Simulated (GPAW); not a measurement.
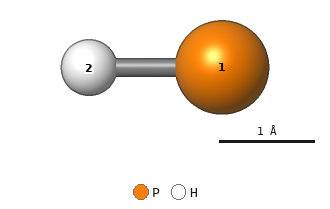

Figure 1. The input geometry (ball-and-stick view, seen on its broad side; atoms are numbered from 1 in the order of the input). Bond lengths as drawn: H–P 1.40 Å.

**Molecular dynamics, with input and output: PH**

- system: PH, multiplicity 3, SMILES [PH]
- method: revPBE/dzp, UKS, scalar-relativistic datasets (GPAW 26.7.0)

The geometry comes from this level: GFN2-xTB.

### The input (molecule_md.py)
```python
import numpy as np
from ase import units
from ase.io.zmatrix import parse_zmatrix
from ase.md.andersen import Andersen
from ase.md.velocitydistribution import MaxwellBoltzmannDistribution, Stationary, ZeroRotation
from gpaw import GPAW

atoms = parse_zmatrix("""
P
H 1 1.39907
""")
atoms.center(vacuum=6.0)
atoms.set_initial_magnetic_moments([2.0, 0.0])

calc = GPAW(mode='lcao',
            basis='dzp',
            h=0.22,
            xc='revPBE',
            occupations={'name': 'fermi-dirac', 'width': 0.0, 'fixmagmom': True},
            mixer={'name': 'pulay', 'beta': 0.02, 'nmaxold': 3, 'weight': 20.0},
            maxiter=60,
            symmetry='off',
            txt='molecule.txt')
atoms.calc = calc

rng = np.random.default_rng(473)
MaxwellBoltzmannDistribution(atoms, temperature_K=800, rng=rng)
Stationary(atoms)
ZeroRotation(atoms)
dyn = Andersen(atoms, timestep=0.5 * units.fs, temperature_K=800, andersen_prob=0.05, rng=rng, trajectory='md.traj', logfile='-')
dyn.run(20)
```

Hardware: 1 thread of Arm Neoverse V1, 24 GiB of memory available, shared host.

Launched with:
```bash
python3 molecule_md.py
```

### Output
```
DeprecationWarning: Use thermalize_momenta
RuntimeWarning: invalid value encountered in divide
  omega = np.dot(np.linalg.inv(basis), np.select([Ip > 0], [Lp / Ip]))
Time[ps]      Etot[eV]     Epot[eV]     Ekin[eV]    T[K]
0.0000          -5.6479      -5.7215       0.0736   284.8
0.0005          -5.6482      -5.7439       0.0956   369.9
0.0010          -5.6451      -5.7562       0.1111   429.8
0.0015          -5.6450      -5.7574       0.1124   434.8
0.0020          -5.6448      -5.7496       0.1048   405.5
0.0025          -5.6447      -5.7359       0.0912   352.7
0.0030          -5.6447      -5.7182       0.0735   284.2
0.0035          -5.6445      -5.6976       0.0531   205.6
0.0040          -5.6442      -5.6775       0.0333   128.9
0.0045          -5.6441      -5.6614       0.0173    66.8
0.0050          -5.6441      -5.6510       0.0069    26.6
0.0055          -5.6441      -5.6471       0.0030    11.8
0.0060          -5.6441      -5.6502       0.0061    23.5
0.0065          -5.6202      -5.6599       0.0397   153.5
0.0070          -5.6203      -5.6754       0.0551   213.1
0.0075          -5.6206      -5.6949       0.0743   287.4
0.0080          -5.6208      -5.7154       0.0945   365.6
0.0085          -5.6210      -5.7338       0.1127   436.0
0.0090          -5.6339      -5.7480       0.1142   441.6
0.0095          -5.6342      -5.7574       0.1232   476.4
0.0100          -5.6345      -5.7581       0.1236   478.3
```

### Trajectory as extended XYZ (Å, eV, eV/Å), 21 frames, from step=0 to step=20
```
2
Properties=species:S:1:pos:R:3:forces:R:3 step=0 time_fs=0.0 energy=-5.72149 temperature=284.8
P     6.0000    6.0000    6.0000   -1.2856   0.0000   0.0000
H     7.3991    6.0000    6.0000    1.3185   0.0000   0.0000
2
Properties=species:S:1:pos:R:3:forces:R:3 step=1 time_fs=0.5 energy=-5.74386 temperature=369.9
P     5.9993    6.0000    6.0000   -0.8045   0.0000  -0.0003
H     7.4191    6.0000    6.0007    0.8302   0.0000   0.0011
2
Properties=species:S:1:pos:R:3:forces:R:3 step=2 time_fs=1.0 energy=-5.75625 temperature=429.8
P     5.9986    6.0000    6.0001   -0.3280   0.0000  -0.0001
H     7.4412    6.0000    5.9968    0.2665   0.0000  -0.0046
2
Properties=species:S:1:pos:R:3:forces:R:3 step=3 time_fs=1.5 energy=-5.75744 temperature=434.8
P     5.9979    6.0000    6.0002    0.1094   0.0000  -0.0015
H     7.4638    6.0000    5.9929   -0.1594   0.0000  -0.0047
2
Properties=species:S:1:pos:R:3:forces:R:3 step=4 time_fs=2.0 energy=-5.74961 temperature=405.5
P     5.9972    6.0000    6.0004    0.4975   0.0000  -0.0048
H     7.4861    6.0000    5.9890   -0.5076   0.0000   0.0010
2
Properties=species:S:1:pos:R:3:forces:R:3 step=5 time_fs=2.5 energy=-5.73588 temperature=352.7
P     5.9965    6.0000    6.0005    0.8275   0.0000  -0.0093
H     7.5072    6.0000    5.9851   -0.7546   0.0000  -0.0082
2
Properties=species:S:1:pos:R:3:forces:R:3 step=6 time_fs=3.0 energy=-5.71818 temperature=284.2
P     5.9959    6.0000    6.0006    1.0988   0.0000  -0.0150
H     7.5265    6.0000    5.9812   -1.0382   0.0000  -0.0051
2
Properties=species:S:1:pos:R:3:forces:R:3 step=7 time_fs=3.5 energy=-5.69761 temperature=205.6
P     5.9953    6.0000    6.0007    1.3139   0.0000  -0.0212
H     7.5433    6.0000    5.9772   -1.3287   0.0000   0.0104
2
Properties=species:S:1:pos:R:3:forces:R:3 step=8 time_fs=4.0 energy=-5.67755 temperature=128.9
P     5.9949    6.0000    6.0009    1.4764   0.0000  -0.0275
H     7.5569    6.0000    5.9733   -1.5129   0.0000   0.0117
2
Properties=species:S:1:pos:R:3:forces:R:3 step=9 time_fs=4.5 energy=-5.66141 temperature=66.8
P     5.9945    6.0000    6.0010    1.5884   0.0000  -0.0334
H     7.5669    6.0000    5.9694   -1.6052   0.0000   0.0149
2
Properties=species:S:1:pos:R:3:forces:R:3 step=10 time_fs=5.0 energy=-5.65097 temperature=26.6
P     5.9943    6.0000    6.0011    1.6544   0.0000  -0.0389
H     7.5730    6.0000    5.9656   -1.6620   0.0000   0.0245
2
Properties=species:S:1:pos:R:3:forces:R:3 step=11 time_fs=5.5 energy=-5.64711 temperature=11.8
P     5.9943    6.0000    6.0012    1.6771   0.0000  -0.0433
H     7.5752    6.0000    5.9618   -1.6823   0.0000   0.0325
2
Properties=species:S:1:pos:R:3:forces:R:3 step=12 time_fs=6.0 energy=-5.65017 temperature=23.5
P     5.9943    6.0000    6.0014    1.6566   0.0000  -0.0473
H     7.5733    6.0000    5.9581   -1.6653   0.0000   0.0428
2
Properties=species:S:1:pos:R:3:forces:R:3 step=13 time_fs=6.5 energy=-5.65990 temperature=153.5
P     5.9945    6.0003    6.0015    1.5971  -0.0133  -0.0493
H     7.5675    5.9895    5.9545   -1.6169  -0.0024   0.0488
2
Properties=species:S:1:pos:R:3:forces:R:3 step=14 time_fs=7.0 energy=-5.67544 temperature=213.1
P     5.9948    6.0007    6.0016    1.4906  -0.0224  -0.0497
H     7.5578    5.9789    5.9510   -1.5139  -0.0004   0.0496
2
Properties=species:S:1:pos:R:3:forces:R:3 step=15 time_fs=7.5 energy=-5.69492 temperature=287.4
P     5.9953    6.0010    6.0017    1.3375  -0.0302  -0.0483
H     7.5445    5.9684    5.9476   -1.3360   0.0088   0.0534
2
Properties=species:S:1:pos:R:3:forces:R:3 step=16 time_fs=8.0 energy=-5.71536 temperature=365.6
P     5.9958    6.0014    6.0018    1.1327  -0.0345  -0.0443
H     7.5280    5.9579    5.9444   -1.1000   0.0327   0.0530
2
Properties=species:S:1:pos:R:3:forces:R:3 step=17 time_fs=8.5 energy=-5.73377 temperature=436.0
P     5.9964    6.0017    6.0019    0.8744  -0.0339  -0.0369
H     7.5088    5.9474    5.9412   -0.8091   0.0365   0.0486
2
Properties=species:S:1:pos:R:3:forces:R:3 step=18 time_fs=9.0 energy=-5.74804 temperature=441.6
P     5.9971    6.0019    6.0020    0.5602  -0.0256  -0.0261
H     7.4877    5.9406    5.9382   -0.5481   0.0280   0.0281
2
Properties=species:S:1:pos:R:3:forces:R:3 step=19 time_fs=9.5 energy=-5.75735 temperature=476.4
P     5.9978    6.0022    6.0021    0.1894  -0.0121  -0.0112
H     7.4653    5.9337    5.9353   -0.2597   0.0227   0.0220
2
Properties=species:S:1:pos:R:3:forces:R:3 step=20 time_fs=10.0 energy=-5.75814 temperature=478.3
P     5.9986    6.0024    6.0022   -0.2386   0.0087   0.0085
H     7.4423    5.9269    5.9324    0.2014   0.0124   0.0063
```

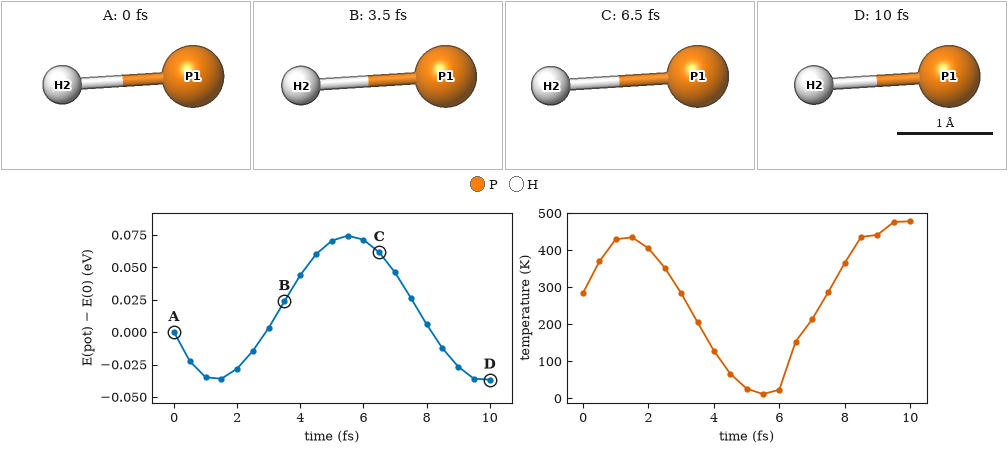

Figure 2. Frames of the molecular dynamics (ball-and-stick, seen at a tilt) above the curves, on which the letters mark them. The trajectory kept here has 21 frames over 10 fs. The temperature starts at 285 K, ranges from 12 to 478 K and averages 265 K over the second half. The potential energy ends 0.037 eV below its first value. After an unweighted best fit of the last frame on the first, the root-mean-square displacement is 0.02 Å.

### Summary

| quantity | value |
| --- | --- |
| outcome | finished |
| mean temperature over the second half | 265 K |
| trajectory | 21 frames kept, 10 fs |
| basis functions (step not recorded) | 18 |
| wall time | 6.6 min |
| peak memory | 0.51 GiB |

Settings chosen away from the usual ones: mixer set to pulay; beta set to 0.02; nmaxold set to 3; weight set to 20.0; vacuum set to 6.0 (from 4.5). On so coarse a grid the energy depends on the position of the molecule, which gives spurious forces. So short a trajectory is not equilibrated.
